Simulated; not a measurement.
## Molecular dynamics of Si2H7F (part 1 of 3)

The run: molecular dynamics of Si2H7F. Method and program: RHF/def2-SVP.

It belongs to a series of runs on one base structure; here: dynamics from the highest image of the converged band. Figures and captions count atoms from 1; the log counts them from 0 in places.

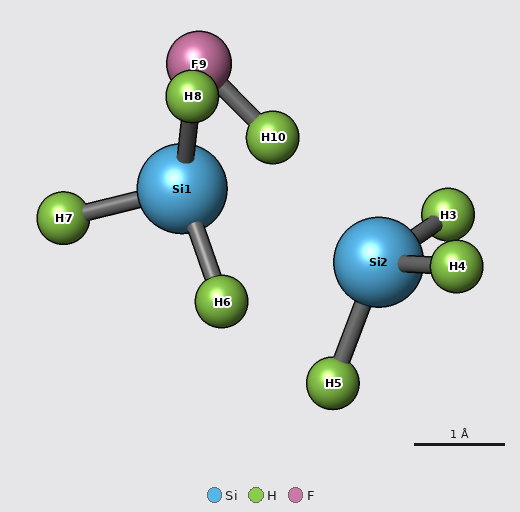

*The starting structure (ball-and-stick view, seen at a tilt; atoms are numbered from 1 in the order of the input).*

Input:
```yaml
crystal:
  periodic: [false, false, false]
  atoms:
    - { symbol: Si, position_ang: [-0.236887, 0.039252, -0.013642] }
    - { symbol: Si, position_ang: [-0.10053, -0.000614, 2.648405] }
    - { symbol: H, position_ang: [-1.111461, -0.164582, 3.723533] }
    - { symbol: H, position_ang: [0.892842, -1.092907, 2.734599] }
    - { symbol: H, position_ang: [0.558342, 1.316152, 2.787528] }
    - { symbol: H, position_ang: [1.202323, 0.230922, 0.33847] }
    - { symbol: H, position_ang: [-0.60769, 1.283313, -0.70084] }
    - { symbol: H, position_ang: [-0.259663, -1.227557, -0.75668] }
    - { symbol: F, position_ang: [-2.115212, -0.231627, 0.457895] }
    - { symbol: H, position_ang: [-1.397664, -0.152353, 1.369131] }
basis:
  gaussian: { orbitals: def2-SVP }
hamiltonian:
  xc: hf
md:
  timestep: 0.5
  n_steps: 200
  ensemble: nve
  temperature: 100.0
  initial_velocities: maxwell_boltzmann
  seed: 4810
```

Run on 1 thread of Arm Neoverse V2, 24 GiB of memory available, shared host.

Launch command:
```bash
dft run input.yaml --threads 1 --pin off --max-ram 2048MiB --backend cpu --events-out ev --progress --plain --runs-dir out
```

The program's output:
```
Engine: dft, aarch64-unknown-linux-gnu
Functional definition: HF
  exchange = exact_x
  correlation = 0
876 factors; integrals over basis functions are off by at most 5.8e-4 eV
mean field evaluation 1: about -18528.8941 eV, gradient 2.7e1 eV
mean field evaluation 2: about -18528.8947 eV, gradient 2.7e1 eV
mean field evaluation 4: about -18530.8789 eV, gradient 2.7e0 eV
mean field evaluation 8: about -18530.9140 eV, gradient 1.2e-2 eV
mean field -18530.91399436 eV, -680.9985285882 hartree, gradient 1.6e-5 eV, S^2 0.000000; 0 other end points of the search recorded, 0 dependent functions left out
the calculation of the forces begins
reference -18530.91399436 eV, -680.9985285882 hartree; 22, 22 occupied and 63, 63 virtual orbitals, 876 factors
md step     0: t =     0.00 fs  T =   100.0 K  F+E_penalty+E_count = -18530.91399436 eV  E_kin = 0.103408 eV  conserved = -18530.81058636 eV  (29 SCF iters)
these checks for a lower state are left out or cut short: starts, cluster_reference, orbital_swaps, neighbouring_geometries, increment
876 factors; integrals over basis functions are off by at most 5.9e-4 eV
mean field -18530.91301393 eV, -680.9984925580 hartree, gradient 1.4e-5 eV, S^2 0.000000; 0 other end points of the search recorded, 0 dependent functions left out
the calculation of the forces begins
reference -18530.91301393 eV, -680.9984925580 hartree; 22, 22 occupied and 63, 63 virtual orbitals, 876 factors
md step     1: t =     0.50 fs  T =    99.1 K  F+E_penalty+E_count = -18530.91301393 eV  E_kin = 0.102441 eV  conserved = -18530.81057333 eV  (22 SCF iters)
[... from here on the SCF iterations and repeated set-up lines of each step are left out, up to the last step ...]
md step     2: t =     1.00 fs  T =    96.4 K  F+E_penalty+E_count = -18530.91026547 eV  E_kin = 0.099726 eV  conserved = -18530.81053924 eV  (22 SCF iters)
md step     3: t =     1.50 fs  T =    92.6 K  F+E_penalty+E_count = -18530.90628908 eV  E_kin = 0.095799 eV  conserved = -18530.81048961 eV  (22 SCF iters)
md step     4: t =     2.00 fs  T =    88.4 K  F+E_penalty+E_count = -18530.90188143 eV  E_kin = 0.091451 eV  conserved = -18530.81043048 eV  (22 SCF iters)
md step     5: t =     2.50 fs  T =    84.7 K  F+E_penalty+E_count = -18530.89799025 eV  E_kin = 0.087621 eV  conserved = -18530.81036943 eV  (22 SCF iters)
md step     6: t =     3.00 fs  T =    82.5 K  F+E_penalty+E_count = -18530.89559958 eV  E_kin = 0.085286 eV  conserved = -18530.81031325 eV  (22 SCF iters)
md step     7: t =     3.50 fs  T =    82.5 K  F+E_penalty+E_count = -18530.89562643 eV  E_kin = 0.085359 eV  conserved = -18530.81026754 eV  (22 SCF iters)
md step     8: t =     4.00 fs  T =    85.7 K  F+E_penalty+E_count = -18530.89883671 eV  E_kin = 0.088600 eV  conserved = -18530.81023675 eV  (22 SCF iters)
md step     9: t =     4.50 fs  T =    92.4 K  F+E_penalty+E_count = -18530.90578042 eV  E_kin = 0.095555 eV  conserved = -18530.81022527 eV  (21 SCF iters)
md step    10: t =     5.00 fs  T =   103.0 K  F+E_penalty+E_count = -18530.91673437 eV  E_kin = 0.106496 eV  conserved = -18530.81023877 eV  (21 SCF iters)
md step    11: t =     5.50 fs  T =   117.3 K  F+E_penalty+E_count = -18530.93163238 eV  E_kin = 0.121347 eV  conserved = -18530.81028566 eV  (21 SCF iters)
md step    12: t =     6.00 fs  T =   135.0 K  F+E_penalty+E_count = -18530.94996341 eV  E_kin = 0.139587 eV  conserved = -18530.81037671 eV  (21 SCF iters)
md step    13: t =     6.50 fs  T =   154.8 K  F+E_penalty+E_count = -18530.97064652 eV  E_kin = 0.160127 eV  conserved = -18530.81051984 eV  (21 SCF iters)
md step    14: t =     7.00 fs  T =   175.3 K  F+E_penalty+E_count = -18530.99196644 eV  E_kin = 0.181262 eV  conserved = -18530.81070449 eV  (21 SCF iters)
md step    15: t =     7.50 fs  T =   194.3 K  F+E_penalty+E_count = -18531.01178728 eV  E_kin = 0.200907 eV  conserved = -18530.81088056 eV  (21 SCF iters)
md step    16: t =     8.00 fs  T =   210.2 K  F+E_penalty+E_count = -18531.02834727 eV  E_kin = 0.217405 eV  conserved = -18530.81094274 eV  (21 SCF iters)
md step    17: t =     8.50 fs  T =   223.4 K  F+E_penalty+E_count = -18531.04176532 eV  E_kin = 0.230995 eV  conserved = -18530.81077081 eV  (21 SCF iters)
md step    18: t =     9.00 fs  T =   237.2 K  F+E_penalty+E_count = -18531.05560082 eV  E_kin = 0.245250 eV  conserved = -18530.81035065 eV  (21 SCF iters)
md step    19: t =     9.50 fs  T =   258.0 K  F+E_penalty+E_count = -18531.07673409 eV  E_kin = 0.266838 eV  conserved = -18530.80989608 eV  (21 SCF iters)
md step    20: t =    10.00 fs  T =   292.3 K  F+E_penalty+E_count = -18531.11203569 eV  E_kin = 0.302266 eV  conserved = -18530.80976940 eV  (21 SCF iters)
md step    21: t =    10.50 fs  T =   341.4 K  F+E_penalty+E_count = -18531.16320595 eV  E_kin = 0.353052 eV  conserved = -18530.81015437 eV  (22 SCF iters)
md step    22: t =    11.00 fs  T =   399.9 K  F+E_penalty+E_count = -18531.22435421 eV  E_kin = 0.413519 eV  conserved = -18530.81083529 eV  (22 SCF iters)
md step    23: t =    11.50 fs  T =   458.2 K  F+E_penalty+E_count = -18531.28524076 eV  E_kin = 0.473852 eV  conserved = -18530.81138842 eV  (21 SCF iters)
md step    24: t =    12.00 fs  T =   508.6 K  F+E_penalty+E_count = -18531.33750718 eV  E_kin = 0.525967 eV  conserved = -18530.81154027 eV  (21 SCF iters)
md step    25: t =    12.50 fs  T =   548.9 K  F+E_penalty+E_count = -18531.37885579 eV  E_kin = 0.567559 eV  conserved = -18530.81129636 eV  (21 SCF iters)
md step    26: t =    13.00 fs  T =   582.5 K  F+E_penalty+E_count = -18531.41314254 eV  E_kin = 0.602312 eV  conserved = -18530.81083051 eV  (29 SCF iters)
md step    27: t =    13.50 fs  T =   616.4 K  F+E_penalty+E_count = -18531.44779653 eV  E_kin = 0.637451 eV  conserved = -18530.81034505 eV  (22 SCF iters)
md step    28: t =    14.00 fs  T =   658.2 K  F+E_penalty+E_count = -18531.49062586 eV  E_kin = 0.680615 eV  conserved = -18530.81001046 eV  (23 SCF iters)
md step    29: t =    14.50 fs  T =   712.8 K  F+E_penalty+E_count = -18531.54703989 eV  E_kin = 0.737080 eV  conserved = -18530.80995981 eV  (22 SCF iters)
md step    30: t =    15.00 fs  T =   781.0 K  F+E_penalty+E_count = -18531.61791139 eV  E_kin = 0.807636 eV  conserved = -18530.81027565 eV  (22 SCF iters)
md step    31: t =    15.50 fs  T =   858.2 K  F+E_penalty+E_count = -18531.69836342 eV  E_kin = 0.887434 eV  conserved = -18530.81092973 eV  (22 SCF iters)
md step    32: t =    16.00 fs  T =   934.9 K  F+E_penalty+E_count = -18531.77841570 eV  E_kin = 0.966733 eV  conserved = -18530.81168291 eV  (22 SCF iters)
md step    33: t =    16.50 fs  T =  1000.7 K  F+E_penalty+E_count = -18531.84687307 eV  E_kin = 1.034821 eV  conserved = -18530.81205184 eV  (22 SCF iters)
md step    34: t =    17.00 fs  T =  1051.2 K  F+E_penalty+E_count = -18531.89858727 eV  E_kin = 1.087019 eV  conserved = -18530.81156800 eV  (22 SCF iters)
md step    35: t =    17.50 fs  T =  1093.3 K  F+E_penalty+E_count = -18531.94092009 eV  E_kin = 1.130544 eV  conserved = -18530.81037581 eV  (22 SCF iters)
md step    36: t =    18.00 fs  T =  1142.6 K  F+E_penalty+E_count = -18531.99101996 eV  E_kin = 1.181520 eV  conserved = -18530.80949989 eV  (21 SCF iters)
md step    37: t =    18.50 fs  T =  1210.1 K  F+E_penalty+E_count = -18532.06119193 eV  E_kin = 1.251296 eV  conserved = -18530.80989577 eV  (22 SCF iters)
md step    38: t =    19.00 fs  T =  1290.7 K  F+E_penalty+E_count = -18532.14588374 eV  E_kin = 1.334651 eV  conserved = -18530.81123305 eV  (29 SCF iters)
md step    39: t =    19.50 fs  T =  1367.4 K  F+E_penalty+E_count = -18532.22632229 eV  E_kin = 1.414001 eV  conserved = -18530.81232173 eV  (29 SCF iters)
md step    40: t =    20.00 fs  T =  1426.1 K  F+E_penalty+E_count = -18532.28718015 eV  E_kin = 1.474712 eV  conserved = -18530.81246858 eV  (30 SCF iters)
md step    41: t =    20.50 fs  T =  1465.1 K  F+E_penalty+E_count = -18532.32690954 eV  E_kin = 1.515056 eV  conserved = -18530.81185338 eV  (29 SCF iters)
md step    42: t =    21.00 fs  T =  1493.7 K  F+E_penalty+E_count = -18532.35560503 eV  E_kin = 1.544601 eV  conserved = -18530.81100396 eV  (29 SCF iters)
md step    43: t =    21.50 fs  T =  1524.8 K  F+E_penalty+E_count = -18532.38715714 eV  E_kin = 1.576815 eV  conserved = -18530.81034260 eV  (29 SCF iters)
md step    44: t =    22.00 fs  T =  1568.9 K  F+E_penalty+E_count = -18532.43248858 eV  E_kin = 1.622402 eV  conserved = -18530.81008688 eV  (29 SCF iters)
md step    45: t =    22.50 fs  T =  1630.0 K  F+E_penalty+E_count = -18532.49584068 eV  E_kin = 1.685535 eV  conserved = -18530.81030538 eV  (29 SCF iters)
md step    46: t =    23.00 fs  T =  1704.5 K  F+E_penalty+E_count = -18532.57356072 eV  E_kin = 1.762607 eV  conserved = -18530.81095347 eV  (29 SCF iters)
md step    47: t =    23.50 fs  T =  1782.4 K  F+E_penalty+E_count = -18532.65494026 eV  E_kin = 1.843111 eV  conserved = -18530.81182889 eV  (30 SCF iters)
md step    48: t =    24.00 fs  T =  1850.1 K  F+E_penalty+E_count = -18532.72567624 eV  E_kin = 1.913169 eV  conserved = -18530.81250732 eV  (30 SCF iters)
md step    49: t =    24.50 fs  T =  1897.6 K  F+E_penalty+E_count = -18532.77468104 eV  E_kin = 1.962254 eV  conserved = -18530.81242754 eV  (32 SCF iters)
md step    50: t =    25.00 fs  T =  1925.4 K  F+E_penalty+E_count = -18532.80242818 eV  E_kin = 1.991065 eV  conserved = -18530.81136350 eV  (29 SCF iters)
md step    51: t =    25.50 fs  T =  1947.4 K  F+E_penalty+E_count = -18532.82373195 eV  E_kin = 2.013716 eV  conserved = -18530.81001594 eV  (29 SCF iters)
md step    52: t =    26.00 fs  T =  1980.2 K  F+E_penalty+E_count = -18532.85730436 eV  E_kin = 2.047641 eV  conserved = -18530.80966380 eV  (29 SCF iters)
md step    53: t =    26.50 fs  T =  2028.2 K  F+E_penalty+E_count = -18532.90797333 eV  E_kin = 2.097279 eV  conserved = -18530.81069474 eV  (28 SCF iters)
md step    54: t =    27.00 fs  T =  2078.5 K  F+E_penalty+E_count = -18532.96142094 eV  E_kin = 2.149339 eV  conserved = -18530.81208152 eV  (30 SCF iters)
md step    55: t =    27.50 fs  T =  2113.5 K  F+E_penalty+E_count = -18532.99825864 eV  E_kin = 2.185574 eV  conserved = -18530.81268423 eV  (29 SCF iters)
md step    56: t =    28.00 fs  T =  2125.5 K  F+E_penalty+E_count = -18533.01028944 eV  E_kin = 2.197983 eV  conserved = -18530.81230643 eV  (30 SCF iters)
md step    57: t =    28.50 fs  T =  2120.2 K  F+E_penalty+E_count = -18533.00392671 eV  E_kin = 2.192492 eV  conserved = -18530.81143452 eV  (30 SCF iters)
md step    58: t =    29.00 fs  T =  2110.8 K  F+E_penalty+E_count = -18532.99330658 eV  E_kin = 2.182698 eV  conserved = -18530.81060906 eV  (30 SCF iters)
md step    59: t =    29.50 fs  T =  2109.9 K  F+E_penalty+E_count = -18532.99191178 eV  E_kin = 2.181754 eV  conserved = -18530.81015801 eV  (30 SCF iters)
md step    60: t =    30.00 fs  T =  2124.5 K  F+E_penalty+E_count = -18533.00715161 eV  E_kin = 2.196941 eV  conserved = -18530.81021028 eV  (29 SCF iters)
md step    61: t =    30.50 fs  T =  2153.9 K  F+E_penalty+E_count = -18533.03810814 eV  E_kin = 2.227352 eV  conserved = -18530.81075584 eV  (30 SCF iters)
md step    62: t =    31.00 fs  T =  2189.5 K  F+E_penalty+E_count = -18533.07574609 eV  E_kin = 2.264116 eV  conserved = -18530.81163020 eV  (29 SCF iters)
md step    63: t =    31.50 fs  T =  2217.8 K  F+E_penalty+E_count = -18533.10580655 eV  E_kin = 2.293368 eV  conserved = -18530.81243862 eV  (29 SCF iters)
md step    64: t =    32.00 fs  T =  2226.8 K  F+E_penalty+E_count = -18533.11525614 eV  E_kin = 2.302671 eV  conserved = -18530.81258502 eV  (29 SCF iters)
md step    65: t =    32.50 fs  T =  2214.2 K  F+E_penalty+E_count = -18533.10132733 eV  E_kin = 2.289656 eV  conserved = -18530.81167096 eV  (30 SCF iters)
md step    66: t =    33.00 fs  T =  2192.0 K  F+E_penalty+E_count = -18533.07685528 eV  E_kin = 2.266664 eV  conserved = -18530.81019079 eV  (30 SCF iters)
md step    67: t =    33.50 fs  T =  2178.8 K  F+E_penalty+E_count = -18533.06257860 eV  E_kin = 2.253095 eV  conserved = -18530.80948343 eV  (29 SCF iters)
md step    68: t =    34.00 fs  T =  2183.6 K  F+E_penalty+E_count = -18533.06827694 eV  E_kin = 2.257992 eV  conserved = -18530.81028468 eV  (29 SCF iters)
md step    69: t =    34.50 fs  T =  2196.1 K  F+E_penalty+E_count = -18533.08273008 eV  E_kin = 2.270930 eV  conserved = -18530.81179984 eV  (29 SCF iters)
md step    70: t =    35.00 fs  T =  2197.6 K  F+E_penalty+E_count = -18533.08509766 eV  E_kin = 2.272484 eV  conserved = -18530.81261348 eV  (30 SCF iters)
md step    71: t =    35.50 fs  T =  2177.3 K  F+E_penalty+E_count = -18533.06386061 eV  E_kin = 2.251498 eV  conserved = -18530.81236285 eV  (32 SCF iters)
md step    72: t =    36.00 fs  T =  2138.8 K  F+E_penalty+E_count = -18533.02319532 eV  E_kin = 2.211736 eV  conserved = -18530.81145931 eV  (30 SCF iters)
md step    73: t =    36.50 fs  T =  2095.2 K  F+E_penalty+E_count = -18532.97716359 eV  E_kin = 2.166621 eV  conserved = -18530.81054226 eV  (30 SCF iters)
md step    74: t =    37.00 fs  T =  2060.3 K  F+E_penalty+E_count = -18532.94051678 eV  E_kin = 2.130539 eV  conserved = -18530.80997737 eV  (30 SCF iters)
md step    75: t =    37.50 fs  T =  2042.9 K  F+E_penalty+E_count = -18532.92246335 eV  E_kin = 2.112542 eV  conserved = -18530.80992167 eV  (30 SCF iters)
md step    76: t =    38.00 fs  T =  2043.8 K  F+E_penalty+E_count = -18532.92382804 eV  E_kin = 2.113440 eV  conserved = -18530.81038819 eV  (30 SCF iters)
md step    77: t =    38.50 fs  T =  2055.6 K  F+E_penalty+E_count = -18532.93688247 eV  E_kin = 2.125648 eV  conserved = -18530.81123487 eV  (29 SCF iters)
md step    78: t =    39.00 fs  T =  2065.4 K  F+E_penalty+E_count = -18532.94787203 eV  E_kin = 2.135773 eV  conserved = -18530.81209912 eV  (30 SCF iters)
md step    79: t =    39.50 fs  T =  2060.4 K  F+E_penalty+E_count = -18532.94302368 eV  E_kin = 2.130669 eV  conserved = -18530.81235464 eV  (30 SCF iters)
md step    80: t =    40.00 fs  T =  2036.7 K  F+E_penalty+E_count = -18532.91771845 eV  E_kin = 2.106127 eV  conserved = -18530.81159097 eV  (29 SCF iters)
md step    81: t =    40.50 fs  T =  2004.3 K  F+E_penalty+E_count = -18532.88273798 eV  E_kin = 2.072596 eV  conserved = -18530.81014199 eV  (30 SCF iters)
md step    82: t =    41.00 fs  T =  1981.7 K  F+E_penalty+E_count = -18532.85853555 eV  E_kin = 2.049232 eV  conserved = -18530.80930332 eV  (30 SCF iters)
md step    83: t =    41.50 fs  T =  1979.3 K  F+E_penalty+E_count = -18532.85678265 eV  E_kin = 2.046804 eV  conserved = -18530.80997882 eV  (30 SCF iters)
md step    84: t =    42.00 fs  T =  1988.8 K  F+E_penalty+E_count = -18532.86802364 eV  E_kin = 2.056549 eV  conserved = -18530.81147476 eV  (30 SCF iters)
md step    85: t =    42.50 fs  T =  1990.9 K  F+E_penalty+E_count = -18532.87117459 eV  E_kin = 2.058753 eV  conserved = -18530.81242177 eV  (29 SCF iters)
md step    86: t =    43.00 fs  T =  1973.3 K  F+E_penalty+E_count = -18532.85281425 eV  E_kin = 2.040540 eV  conserved = -18530.81227474 eV  (29 SCF iters)
md step    87: t =    43.50 fs  T =  1938.2 K  F+E_penalty+E_count = -18532.81564308 eV  E_kin = 2.004227 eV  conserved = -18530.81141642 eV  (29 SCF iters)
md step    88: t =    44.00 fs  T =  1898.2 K  F+E_penalty+E_count = -18532.77339620 eV  E_kin = 1.962935 eV  conserved = -18530.81046076 eV  (30 SCF iters)
md step    89: t =    44.50 fs  T =  1868.1 K  F+E_penalty+E_count = -18532.74154370 eV  E_kin = 1.931715 eV  conserved = -18530.80982901 eV  (30 SCF iters)
```

Run time: the run behind this (10 atoms in its input) needed 3 min of wall time on one thread of Arm Neoverse V2. The machine was shared, and the program was a development build.
